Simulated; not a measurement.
# SrBe3 (built on the sites of a database entry of Ca3Pb): a soft mode frozen in, part 2 of 3

Aim: this structure of SrBe3 (built on the sites of a database entry of Ca3Pb) is to be tested for unstable modes, and one is followed downhill.

DFT PBEsol, scalar-relativistic, plane waves, norm-conserving pseudopotentials.

So far, highest frequency on the path or at a solved wavevector (cm⁻¹): step 2 (the dispersion) 392. Also lowest frequency on the path (cm⁻¹): step 2 -364.

The structure was built from a prototype and need not be the compound's stable phase.

## Step 6: Relaxation from the frozen mode

Starting from the lowest point found, all atoms and the cell are let go, so that strain and other modes of the same symmetry can join in.

input.yaml reads:

```yaml
crystal:
  lattice:
    - [-4.1890090279, 0.0, 0.0]
    - [0.0, -4.1890090279, -4.1890090279]
    - [0.0, -4.1890090279, 4.1890090279]
  atoms:
    - { symbol: Be, position: [-0.1432319663, 0.0, 0.5] }
    - { symbol: Be, position: [0.1432319663, 0.5, 0.0] }
    - { symbol: Be, position: [0.5, 0.25, 0.25] }
    - { symbol: Be, position: [0.5, 0.75, 0.75] }
    - { symbol: Be, position: [0.5, 0.25, 0.75] }
    - { symbol: Be, position: [0.5, 0.75, 0.25] }
    - { symbol: Sr, position: [1.0, 0.5, 0.5] }
    - { symbol: Sr, position: [1.0, 0.0, 0.0] }
kpoints:
  mp_grid: { grid: [8, 6, 6] }
hamiltonian:
  xc: pbesol
  pseudopotentials: { kind: nc }
scf:
  occupations: { method: methfessel_paxton, width: 0.15 }
output:
  forces: true
  stress: true
  eigenvalues: true
  write_density: true
  write_potential: true
  elf: true
  volumetric_format: npy
relax:
  adjacent_minimum: "off"
  f_tol: 0.002
  max_steps: 120
  cell: { stress_tol: 0.03 }
```

On the command line:

```
> dft run input.yaml --threads 4 --pin off --max-ram 7168MiB --backend cpu --events-out ev --progress --plain --runs-dir out
```

Numbers of over 12 decimals in the logs are rounded to 6 here.

Log:

```text
[...]
Crystal: 8 atoms, lattice volume = 147.016 Å³
Basis set: ecut = 1197.300995 eV, 13899 PW (Γ), exchange–correlation on 96×144×144 points (8 copies of the dense FFT grid, shifted against one another)
Bands: 30, of which v1, the nominal top of the filled ones, is band 22 counted from 1 (21 counted from 0)
Symmetry: 16 space group operations
[...]
k-points: 50 of 288
[...]
SCF iter   1: F=—  HF=-4120.972371 eV  |F-HF|=—  |Δ(HF+E_count)|=         —  Δρ=2.97e-2  dr2=1.19e0  ethr=3.10e-3  ⟨swp⟩=9.3  Hψ=8882  notcnv=0
[...]
SCF iter   7: F=-4120.513119 eV  HF=-4120.513119 eV  |F-HF|=7.32e-9  |Δ(HF+E_count)|=   9.46e-8  S|Δr|=    0.00e0  Δρ=4.29e-6  dr2=3.07e-8  ethr=2.27e-10  ⟨swp⟩=17.2  Hψ=13401  notcnv=0
SCF 1 converged in 7 iterations: F = -4120.513119 eV  dr2 = 3.07e-8
relax step   1: F+E_penalty+E_count = -4120.51311879 eV  Δ(F+E_penalty+E_count) = +0.000e0 eV  max|allowed force component| = 1.676e0 eV/Å  Δτ_max = 0.0000 Å  P = -1.013 GPa  Ω = 147.016 Å³  (7 SCF iters, dr2 threshold 1.00e-7 eV, accepted)
Crystal: 8 atoms, lattice volume = 146.203 Å³
Basis set: ecut = 1197.300995 eV, 13819 PW (Γ), exchange–correlation on 96×144×144 points (8 copies of the dense FFT grid, shifted against one another)
[...]
SCF iter   6: F=-4121.258667 eV  HF=-4121.258667 eV  |F-HF|=1.56e-8  |Δ(HF+E_count)|=   1.07e-7  S|Δr|=    0.00e0  Δρ=6.68e-6  dr2=3.23e-8  ethr=1.82e-9  ⟨swp⟩=14.6  Hψ=12724  notcnv=0
SCF 2 converged in 6 iterations: F = -4121.258667 eV  dr2 = 3.23e-8
relax step   2: F+E_penalty+E_count = -4121.25866728 eV  Δ(F+E_penalty+E_count) = -7.455e-1 eV  max|allowed force component| = 1.685e0 eV/Å  Δτ_max = 0.1964 Å  P = -1.030 GPa  Ω = 146.203 Å³  energy of the carried Pulay correction = +8.868e-5 eV  (6 SCF iters, dr2 threshold 8.00e-7 eV, accepted)
Crystal: 8 atoms, lattice volume = 145.597 Å³
Basis set: ecut = 1197.300995 eV, 13685 PW (Γ), exchange–correlation on 96×144×144 points (8 copies of the dense FFT grid, shifted against one another)
[...]
SCF iter   6: F=-4122.064511 eV  HF=-4122.064511 eV  |F-HF|=1.04e-8  |Δ(HF+E_count)|=   2.90e-7  S|Δr|=    0.00e0  Δρ=6.05e-6  dr2=4.86e-8  ethr=1.82e-9  ⟨swp⟩=15.8  Hψ=13385  notcnv=0
SCF 3 converged in 6 iterations: F = -4122.064511 eV  dr2 = 4.86e-8
relax step   3: F+E_penalty+E_count = -4122.06451058 eV  Δ(F+E_penalty+E_count) = -8.058e-1 eV  max|allowed force component| = 1.521e0 eV/Å  Δτ_max = 0.1970 Å  P = -0.975 GPa  Ω = 145.597 Å³  energy of the carried Pulay correction = +1.551e-4 eV  (6 SCF iters, dr2 threshold 8.00e-7 eV, accepted)
[... from here on, the SCF cycles and remarks between the steps are left out ...]
relax step   4: F+E_penalty+E_count = -4122.87663010 eV  Δ(F+E_penalty+E_count) = -8.121e-1 eV  max|allowed force component| = 1.196e0 eV/Å  Δτ_max = 0.1949 Å  P = -0.473 GPa  Ω = 144.084 Å³  energy of the carried Pulay correction = +3.221e-4 eV  (6 SCF iters, dr2 threshold 8.00e-7 eV, accepted)
relax step   5: F+E_penalty+E_count = -4123.67716090 eV  Δ(F+E_penalty+E_count) = -8.005e-1 eV  max|allowed force component| = 6.931e-1 eV/Å  Δτ_max = 0.1950 Å  P = +0.321 GPa  Ω = 142.412 Å³  energy of the carried Pulay correction = +5.087e-4 eV  (6 SCF iters, dr2 threshold 8.00e-7 eV, accepted)
relax step   6: F+E_penalty+E_count = -4124.12770920 eV  Δ(F+E_penalty+E_count) = -4.505e-1 eV  max|allowed force component| = 3.827e-2 eV/Å  Δτ_max = 0.1448 Å  P = +0.780 GPa  Ω = 142.085 Å³  energy of the carried Pulay correction = +5.455e-4 eV  (6 SCF iters, dr2 threshold 8.00e-7 eV, accepted)
relax step   7: F+E_penalty+E_count = -4124.24016840 eV  Δ(F+E_penalty+E_count) = -1.125e-1 eV  max|allowed force component| = 5.032e-2 eV/Å  Δτ_max = 0.0468 Å  P = -0.262 GPa  Ω = 143.364 Å³  energy of the carried Pulay correction = +4.022e-4 eV  (5 SCF iters, dr2 threshold 8.00e-7 eV, accepted)
relax step   8: F+E_penalty+E_count = -4124.24702307 eV  Δ(F+E_penalty+E_count) = -6.855e-3 eV  max|allowed force component| = 8.924e-3 eV/Å  Δτ_max = 0.0247 Å  P = -0.326 GPa  Ω = 142.857 Å³  energy of the carried Pulay correction = +4.589e-4 eV  (5 SCF iters, dr2 threshold 7.85e-7 eV, accepted)
relax step   9: F+E_penalty+E_count = -4124.24817678 eV  Δ(F+E_penalty+E_count) = -1.154e-3 eV  max|allowed force component| = 1.519e-2 eV/Å  Δτ_max = 0.0070 Å  P = +0.151 GPa  Ω = 141.458 Å³  energy of the carried Pulay correction = +6.162e-4 eV  (5 SCF iters, dr2 threshold 3.09e-7 eV, accepted)
relax step  10: F+E_penalty+E_count = -4124.24834901 eV  Δ(F+E_penalty+E_count) = -1.722e-4 eV  max|allowed force component| = 7.070e-4 eV/Å  Δτ_max = 0.0010 Å  P = +0.006 GPa  Ω = 141.824 Å³  energy of the carried Pulay correction = +5.750e-4 eV  (4 SCF iters, dr2 threshold 7.37e-8 eV, accepted)
relax step  11: F+E_penalty+E_count = -4124.33733996 eV  Δ(F+E_penalty+E_count) = -8.899e-2 eV  max|allowed force component| = 2.296e-4 eV/Å  Δτ_max = 0.0000 Å  P = +0.899 GPa  Ω = 141.824 Å³  stress off target by 2.45e0 GPa  SCF on the basis re-selected at this cell (its energy is not comparable with the rows above)  (7 SCF iters)
relax step  12: F+E_penalty+E_count = -4124.36806237 eV  Δ(F+E_penalty+E_count) = -3.072e-2 eV  max|allowed force component| = 1.285e-2 eV/Å  Δτ_max = 0.0166 Å  P = +0.326 GPa  Ω = 143.259 Å³  energy of the carried Pulay correction = -1.605e-4 eV  (6 SCF iters, dr2 threshold 8.00e-7 eV, accepted)
relax step  13: F+E_penalty+E_count = -4124.37632951 eV  Δ(F+E_penalty+E_count) = -8.267e-3 eV  max|allowed force component| = 1.758e-2 eV/Å  Δτ_max = 0.0145 Å  P = -0.040 GPa  Ω = 144.152 Å³  energy of the carried Pulay correction = -2.595e-4 eV  (5 SCF iters, dr2 threshold 8.00e-7 eV, accepted)
relax step  14: F+E_penalty+E_count = -4124.37673332 eV  Δ(F+E_penalty+E_count) = -4.038e-4 eV  max|allowed force component| = 1.290e-2 eV/Å  Δτ_max = 0.0098 Å  P = -0.006 GPa  Ω = 143.885 Å³  energy of the carried Pulay correction = -2.298e-4 eV  (6 SCF iters, dr2 threshold 1.93e-8 eV, accepted)
relax step  15: F+E_penalty+E_count = -4124.37676808 eV  Δ(F+E_penalty+E_count) = -3.475e-5 eV  max|allowed force component| = 6.749e-4 eV/Å  Δτ_max = 0.0019 Å  P = +0.005 GPa  Ω = 143.891 Å³  energy of the carried Pulay correction = -2.305e-4 eV  (5 SCF iters, dr2 threshold 1.04e-8 eV, accepted)
relax step  16: F+E_penalty+E_count = -4124.37774388 eV  Δ(F+E_penalty+E_count) = -9.758e-4 eV  max|allowed force component| = 6.381e-4 eV/Å  Δτ_max = 0.0000 Å  P = +0.024 GPa  Ω = 143.891 Å³  stress off target by 5.67e-2 GPa  SCF on the basis re-selected at this cell (its energy is not comparable with the rows above)  (5 SCF iters)
relax step  17: F+E_penalty+E_count = -4124.37776332 eV  Δ(F+E_penalty+E_count) = -1.944e-5 eV  max|allowed force component| = 2.922e-4 eV/Å  Δτ_max = 0.0009 Å  P = +0.001 GPa  Ω = 143.950 Å³  energy of the carried Pulay correction = -6.403e-6 eV  (5 SCF iters, dr2 threshold 8.05e-9 eV, accepted)
[...]
SCF iter   6: F=-4124.377770 eV  HF=-4124.377770 eV  |F-HF|=0.00e0  |Δ(HF+E_count)|=  3.64e-12  S|Δr|=    0.00e0  Δρ=1.11e-7  dr2=1.18e-11  ethr=1.00e-12  ⟨swp⟩=6.0  Hψ=5638  notcnv=0
SCF 18 converged in 6 iterations: F = -4124.377770 eV  dr2 = 1.18e-11
relax step  18: F+E_penalty+E_count = -4124.37776968 eV  Δ(F+E_penalty+E_count) = -6.357e-6 eV  max|allowed force component| = 2.944e-4 eV/Å  Δτ_max = 0.0000 Å  P = +0.001 GPa  Ω = 143.950 Å³  stress off target by 4.95e-3 GPa  SCF on the basis re-selected at this cell (its energy is not comparable with the rows above)  (6 SCF iters)
[...]
SCF converged after 6 iterations
[...]
Free energy (F): -4124.377770 eV
[...]
Internal energy: -4124.371145 eV  (E = F + TS)
E sigma→0 (E₀):  -4124.376114 eV
Entropy (-TS):   -0.006624 eV (-0.828 meV/atom)
Fermi energy:    5.799319 eV
Step filling:    the computed levels leave a gap of 0.0000 eV = 0.0 smearing widths at the electron count; against every level under it full and every level over it empty, smearing changes F+E_penalty+E_count by -1.907 meV and its σ→0 estimate by -0.251 meV
[...]
--- Forces (eV/Å), atoms counted from 1 ---
  atom   1  Be    -0.00029436     0.00000000     0.00000000
  atom   2  Be     0.00029436    -0.00000000    -0.00000000
  atom   3  Be    -0.00000000     0.00000000    -0.00000000
  atom   4  Be    -0.00000000     0.00000000    -0.00000000
  atom   5  Be    -0.00000000    -0.00000000     0.00000000
  atom   6  Be     0.00000000     0.00000000    -0.00000000
  atom   7  Sr    -0.00000000     0.00000000     0.00000000
  atom   8  Sr     0.00000000    -0.00000000     0.00000000
  max |Σ_I F_I| component: 1.39e-17 eV/Å
--- Stress (GPa, compression-positive) ---
        0.004947      -0.000000       0.000000
       -0.000000      -0.001610      -0.000000
        0.000000      -0.000000      -0.001610
  P = ⅓ Tr σ = 0.0006 GPa (0.006 kbar)
--- Band table (eV; the first three rows and the last of 50) ---
  k-point 0: bands = [... 18 lower, 4.0732, 4.9259, 4.9884, 5.1092, 5.1092, 6.6559, 7.1119, 7.2096, ... 4 higher]
  k-point 1: bands = [... 18 lower, 4.8313, 4.8803, 5.0454, 5.2768, 5.3907, 6.7411, 6.7787, 6.8454, ... 4 higher]
  k-point 2: bands = [... 18 lower, 4.3871, 4.8378, 5.0614, 5.6878, 6.1356, 6.7253, 6.9690, 7.0700, ... 4 higher]
  k-point 49: bands = [... 18 lower, 4.5738, 4.5738, 5.1262, 5.1262, 8.0312, 8.0312, 8.8331, 8.8331, ... 4 higher]
--- Relaxed structure (15 steps of the walk, 15 accepted, 3 SCFs on fresh bases) ---
  F+E_penalty+E_count = -4124.37776968 eV   max|allowed force component| = 2.944e-4 eV/Å   (the final SCF, on the basis selected at the relaxed cell)
  cell:  # Å, volume = 143.9500 Å³
    - [-5.237135, 0, 0]
    - [0, -3.707183, -3.707183]
    - [0, -3.707183, 3.707183]
  atoms:
    - { symbol: Be, position: [-0.336290, 0.0, 0.5] }
    - { symbol: Be, position: [0.336290, 0.5, 0.0] }
    - { symbol: Be, position: [0.500000, 0.25, 0.25] }
    - { symbol: Be, position: [0.500000, 0.750000, 0.750000] }
    - { symbol: Be, position: [0.500000, 0.250000, 0.75] }
    - { symbol: Be, position: [0.500000, 0.75, 0.250000] }
    - { symbol: Sr, position: [1.000000, 0.5, 0.5] }
    - { symbol: Sr, position: [1.000000, 0, 0] }
```

It took 3.5 min on 4 threads of Arm Neoverse V2, shared host; peak memory 1.3 GiB.

The steps of the relaxation:

```tsv
step	energy less that of the first step (eV)	largest force component (eV/Å)	pressure (GPa)	volume (Å³)
1	0.0000	1.6765	-1.01	147.02
2	-0.7455	1.6847	-1.03	146.20
3	-1.5514	1.5207	-0.97	145.60
4	-2.3635	1.1964	-0.47	144.08
5	-3.1640	0.6931	0.32	142.41
6	-3.6146	0.0383	0.78	142.09
7	-3.7270	0.0503	-0.26	143.36
8	-3.7339	0.0089	-0.33	142.86
9	-3.7351	0.0152	0.15	141.46
10	-3.7352	0.0007	0.01	141.82
11*	-3.8242	0.0002	0.90	141.82
12	-3.8549	0.0128	0.33	143.26
13	-3.8632	0.0176	-0.04	144.15
14	-3.8636	0.0129	-0.01	143.88
15	-3.8636	0.0007	0.00	143.89
16*	-3.8646	0.0006	0.02	143.89
17	-3.8646	0.0003	0.00	143.95
18*	-3.8647	0.0003	0.00	143.95
```

Relaxation steps marked * repeat the geometry before them on a plane-wave basis chosen anew for their cell, so energy and pressure can jump there.

The run keeps the 16 symmetry operations that it works with, so distortions that break them were not tested.

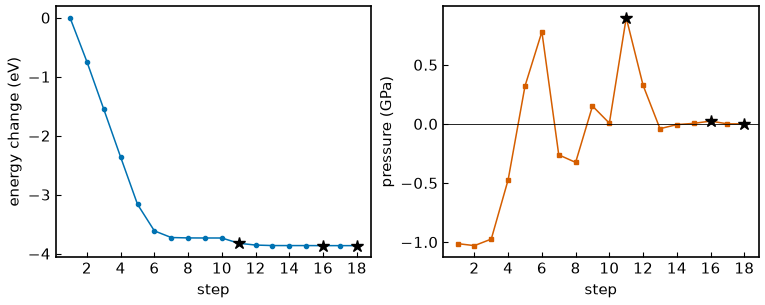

Energy and pressure along the relaxation. Stars mark steps on a basis chosen anew.

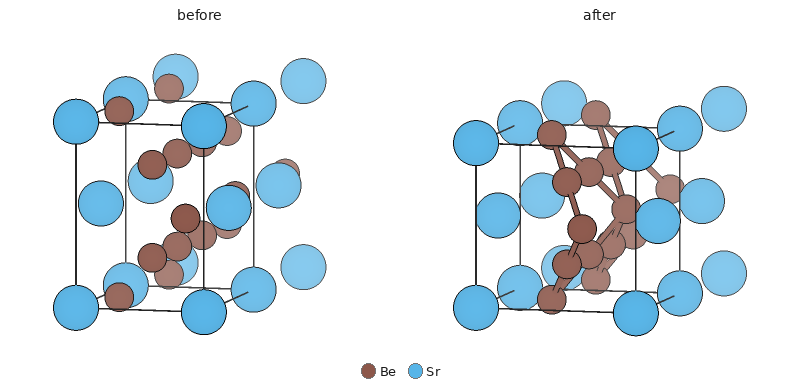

Before and after, at one scale.

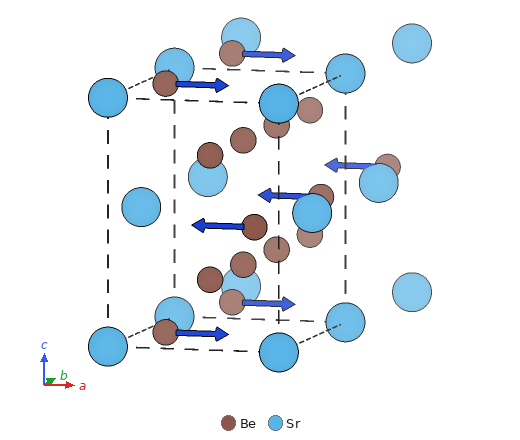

Displacements in the relaxation, exaggerated, measured against the changing cell; the longest in the cell stands for 1.01 Å. 1×2×1 cells are drawn. Some periodic images of atoms are drawn too.

```tsv
cell as run	before	after	change
a (Å)	4.189	5.237	+25.0 %
b (Å)	5.924	5.243	-11.5 %
c (Å)	5.924	5.243	-11.5 %
volume (Å³/atom)	18.38	17.99	-2.1 %
```

The atoms that moved most (Å, as changes of fractional coordinates times the final cell):

```tsv
atom	dx	dy	dz	length
Be1	1.011	0.000	0.000	1.011
Be2	-1.011	0.000	0.000	1.011
```

Final coordinates:

```cif
data_structure
_symmetry_space_group_name_H-M 'P 1'
_symmetry_Int_Tables_number 1
_cell_length_a 5.2371
_cell_length_b 5.2427
_cell_length_c 5.2427
_cell_angle_alpha 90.000
_cell_angle_beta 90.000
_cell_angle_gamma 90.000
_cell_volume 143.95
loop_
_atom_site_label
_atom_site_type_symbol
_atom_site_fract_x
_atom_site_fract_y
_atom_site_fract_z
_atom_site_occupancy
Be1 Be 0.66371 0.00000 0.50000 1
Be2 Be 0.33629 0.50000 0.00000 1
Be3 Be 0.50000 0.25000 0.25000 1
Be4 Be 0.50000 0.75000 0.75000 1
Be5 Be 0.50000 0.25000 0.75000 1
Be6 Be 0.50000 0.75000 0.25000 1
Sr7 Sr 0.00000 0.50000 0.50000 1
Sr8 Sr 0.00000 0.00000 0.00000 1
```

This step gave:

```yaml
pressure: 5.76e-4 GPa
volume_per_atom: 17.99 Å³
```

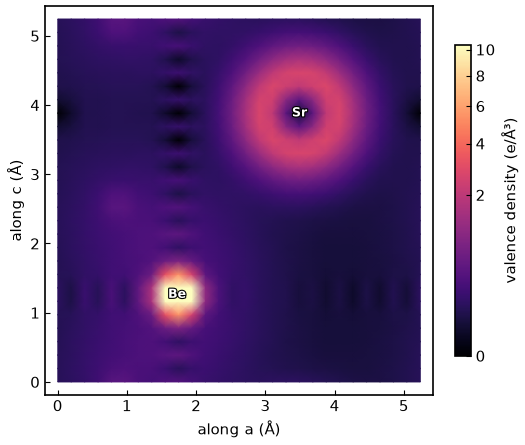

Valence density in the ac plane at fractional y = 0.000, with atoms of Be and Sr within 0.2 Å of it. It is the smooth field of the valence electrons, not physical close to the nuclei. The map starts off the cell's origin, so that atoms lie inside it. The colour scale is stretched toward low values.

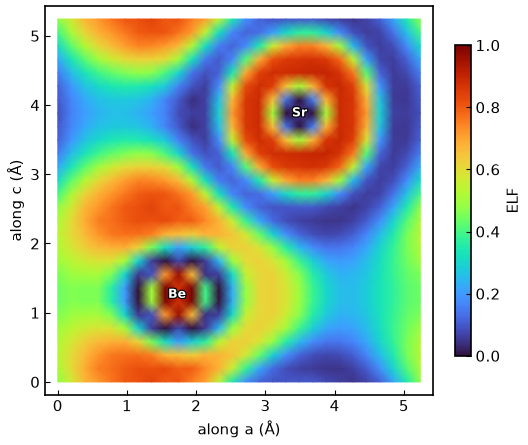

ELF in the ac plane at fractional y = 0.000, with atoms of Be and Sr within 0.2 Å of it. It is the smooth field of the valence electrons, not physical close to the nuclei. The map starts off the cell's origin, so that atoms lie inside it.

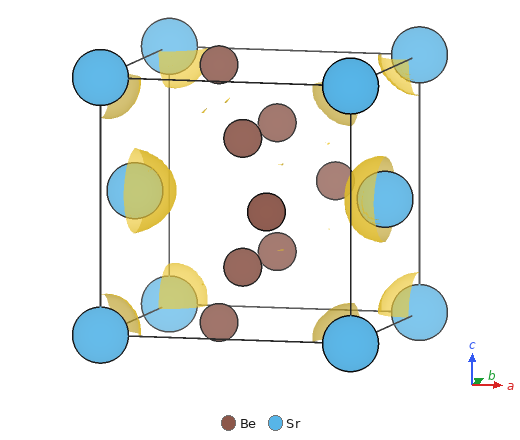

Surface of ELF = 0.85.

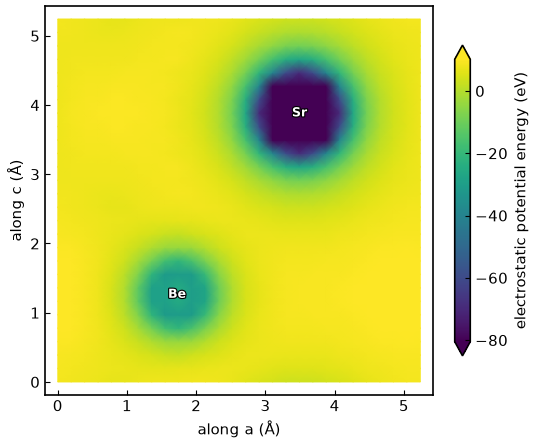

Electrostatic potential energy in the ac plane at fractional y = 0.000, with atoms of Be and Sr within 0.2 Å of it. With pseudopotentials it is smooth inside the atoms' cores, unlike the true potential. The map starts off the cell's origin, so that atoms lie inside it.

The distorted start has space group P4/nmm; the relaxation ends in P4/nmm.

## Step 7: The new phase in its own primitive cell

The relaxed structure is symmetrised, reduced to its primitive cell and relaxed tightly, as its phonons need.

input.yaml reads:

```yaml
crystal:
  lattice:
    - [5.242747935, 0.0, 0.0]
    - [0.0, 5.242747935, 0.0]
    - [0.0, 0.0, 5.2371345695]
  atoms:
    - { symbol: Be, position: [0.0, 0.5, 0.6637096988] }
    - { symbol: Be, position: [0.5, 0.0, 0.3362903012] }
    - { symbol: Be, position: [0.25, 0.25, 0.5] }
    - { symbol: Be, position: [0.75, 0.75, 0.5] }
    - { symbol: Be, position: [0.25, 0.75, 0.5] }
    - { symbol: Be, position: [0.75, 0.25, 0.5] }
    - { symbol: Sr, position: [0.5, 0.5, 0.0] }
    - { symbol: Sr, position: [0.0, 0.0, 0.0] }
kpoints:
  mp_grid: { grid: [6, 6, 6] }
hamiltonian:
  xc: pbesol
  pseudopotentials: { kind: nc }
scf:
  occupations: { method: methfessel_paxton, width: 0.15 }
output:
  forces: true
  stress: true
  eigenvalues: true
relax:
  adjacent_minimum: "off"
  f_tol: 0.001
  max_steps: 60
  cell: { stress_tol: 0.01 }
```

Log:

```text
[...]
Crystal: 8 atoms, lattice volume = 143.950 Å³
Basis set: ecut = 1197.300995 eV, 13517 PW (Γ), exchange–correlation on 120×120×120 points (8 copies of the dense FFT grid, shifted against one another)
Bands: 30, of which v1, the nominal top of the filled ones, is band 22 counted from 1 (21 counted from 0)
Symmetry: 16 space group operations
[...]
k-points: 40 of 216
[...]
- [0, 5.247459, 0.0]
    - [0.0, 0.0, 5.229970]
  atoms:
    - { symbol: Be, position: [0, 0.500000, 0.663164] }
    - { symbol: Be, position: [0.500000, 0, 0.336836] }
    - { symbol: Be, position: [0.250000, 0.250000, 0.5] }
    - { symbol: Be, position: [0.750000, 0.750000, 0.5] }
    - { symbol: Be, position: [0.250000, 0.750000, 0.5] }
    - { symbol: Be, position: [0.750000, 0.250000, 0.5] }
    - { symbol: Sr, position: [0.500000, 0.500000, 0] }
    - { symbol: Sr, position: [0, 0, 0] }
[key lines of the parts left out:]
SCF converged after 7 iterations
Free energy (F): -4124.384529 eV
Fermi energy:    5.798779 eV
P = ⅓ Tr σ = -0.0031 GPa (-0.031 kbar)
```

The job ended after 43 s (4 threads; peak memory 1.1 GiB).

The steps of the relaxation:

```tsv
step	energy less that of the first step (eV)	largest force component (eV/Å)	pressure (GPa)	volume (Å³)
1	0.0000	0.0034	0.01	143.95
2	-0.0001	0.0061	0.01	143.95
3	0.0000	0.0033	-0.02	144.09
4	-0.0001	0.0006	0.00	144.01
5*	-0.0001	0.0006	0.00	144.01
```

Relaxation steps marked * repeat the geometry before them on a plane-wave basis chosen anew for their cell, so energy and pressure can jump there.

Forces are held to the 16 operations that the run works with; a distortion that breaks them can't arise in this run.

```tsv
conventional cell, symmetrised	before	after	change
a (Å)	5.243	5.247	+0.1 %
b (Å)	5.243	5.247	+0.1 %
c (Å)	5.237	5.230	-0.1 %
volume (Å³/atom)	17.99	18.00	+0.0 %
```

Final coordinates:

```cif
data_structure
_symmetry_space_group_name_H-M 'P 1'
_symmetry_Int_Tables_number 1
_cell_length_a 5.2475
_cell_length_b 5.2475
_cell_length_c 5.2300
_cell_angle_alpha 90.000
_cell_angle_beta 90.000
_cell_angle_gamma 90.000
_cell_volume 144.01
loop_
_atom_site_label
_atom_site_type_symbol
_atom_site_fract_x
_atom_site_fract_y
_atom_site_fract_z
_atom_site_occupancy
Be1 Be 0.00000 0.50000 0.66316 1
Be2 Be 0.50000 0.00000 0.33684 1
Be3 Be 0.25000 0.25000 0.50000 1
Be4 Be 0.75000 0.75000 0.50000 1
Be5 Be 0.25000 0.75000 0.50000 1
Be6 Be 0.75000 0.25000 0.50000 1
Sr7 Sr 0.50000 0.50000 0.00000 1
Sr8 Sr 0.00000 0.00000 0.00000 1
```

Numbers from this step:

| Property | Result |
| --- | --- |
| pressure | -0.003057 GPa |
| volume per atom | 18.00 Å³ |

The largest force component left is 0.58 meV/Å and the pressure is -0.003 GPa, within the tolerances set. The cell now holds 18.00 Å³/atom.

[end of part 2 of 3]

[Logs are printed without paths, hosts, clocks, repeated set-up lines and the standing remarks that a program may print on its own settings, such as how far it seeks lower states.]

[Hosts, paths, dates, database ids (printed as entryN), source tags and the programs' standing remarks are cut or masked in the printed files.]
